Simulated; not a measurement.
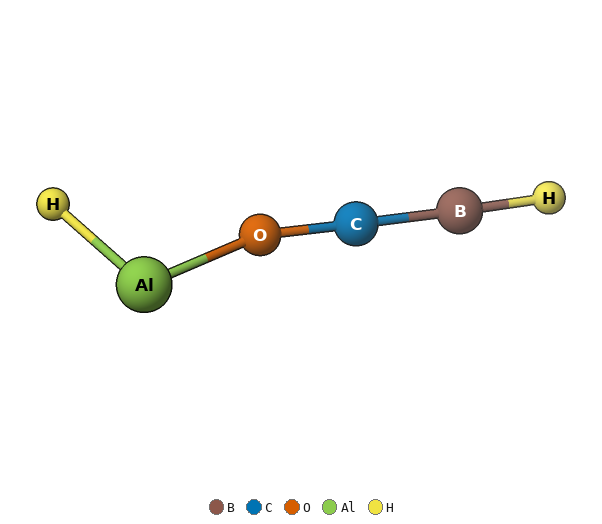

A ball-and-stick model of a molecule. Every bond is drawn as one stick, whatever its order.

What does the picture show?

It has 6 atoms: 1 carbon, 2 hydrogen, 1 aluminium, 1 boron and 1 oxygen (CH2AlBO). All atoms lie on one plane. Coordination, clear cases only: 1 B linear; 1 C linear; 1 Al bent.

The parts below concern this one geometry. Atoms keep their numbers from picture to picture. The computed structure is the end point of a PBE0-D4/def2-TZVP optimisation. No frequency run is at hand to confirm it as a minimum.

### Geometry

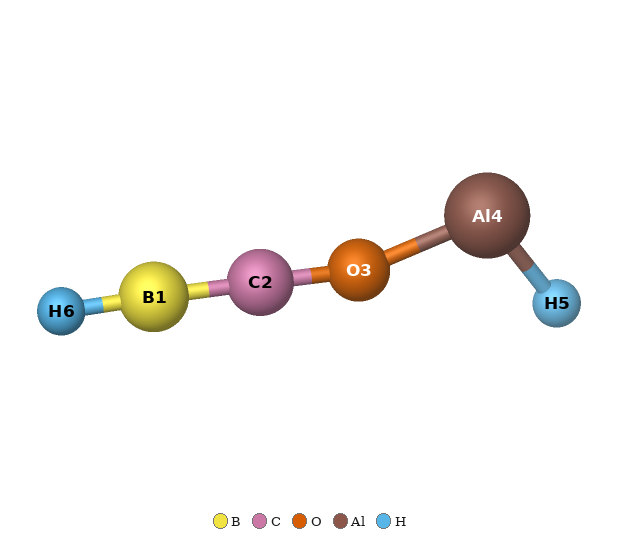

Numbered structure. No frequency run is at hand to confirm it as a minimum.

Which atoms are bonded, and how long are the bonds?

```tsv
bond	length (Å)
B1–C2	1.348
B1–H6	1.171
C2–O3	1.244
O3–Al4	1.735
Al4–H5	1.602
```

### Electronic properties

No frequency run is at hand to confirm it as a minimum. Method: RKS PBE0-D4/def2-TZVPP.

Estimate the HOMO energy (Kohn–Sham orbital).

Answer. −5.83 eV.

What is the HOMO–LUMO gap?

Answer. 1.87 eV.

### Dipole moment

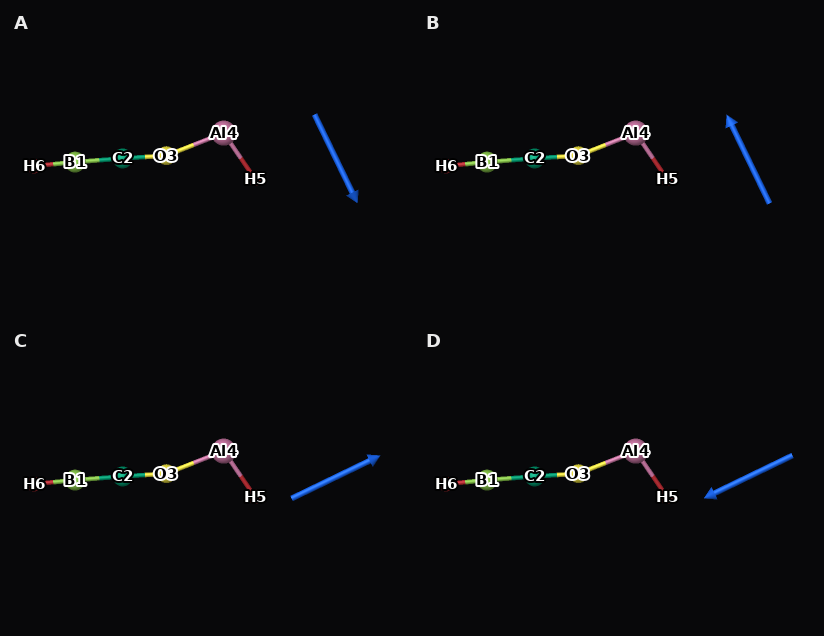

The same molecule four times, each with an arrow. No frequency run is at hand to confirm it as a minimum. Method: RKS PBE0-D4/def2-TZVP.

Which arrow points along the dipole moment, from the negative to the positive end?

Answer. C. The dipole moment is 2.15 D; it points from the side of H6 to the side of H5 (the outermost atoms at the two ends).

### Charges

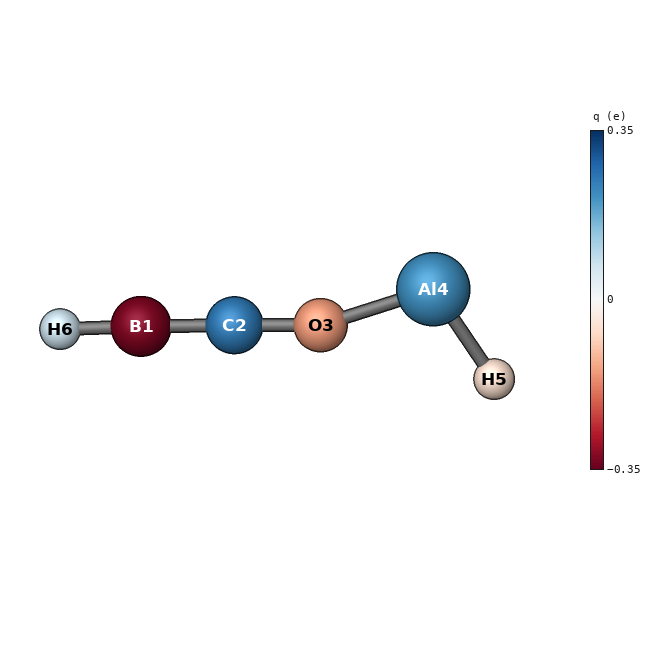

Atoms are coloured by their Mulliken charges. No frequency run is at hand to confirm it as a minimum. Properties computed with RKS PBE0-D4/def2-TZVP.

Which atom carries the highest charge (most positive or least negative)?

Answer. C2 (0.25 e).

And the lowest?

Answer. B1 (−0.33 e).

List the Mulliken charges.

```csv
atom,value (e)
B1,−0.33
C2,0.25
O3,−0.15
Al4,0.21
H5,−0.06
H6,0.07
```

Mulliken values depend strongly on the basis set and can even reverse the polarity of a bond.

Wall times with 6 atoms in the input: PBE0-D4/def2-TZVPP, 2 s; PBE0-D4/def2-TZVP, 16 s. They ran on 2 threads of Arm Neoverse V2. Launch command: `dft run in.yaml --threads 2 --pin off --events-out ev --progress --plain --max-ram 4352MiB`. The times give a sense of scale, and aren't a controlled comparison. The hosts were shared, so the times are rough. The program was a development build.
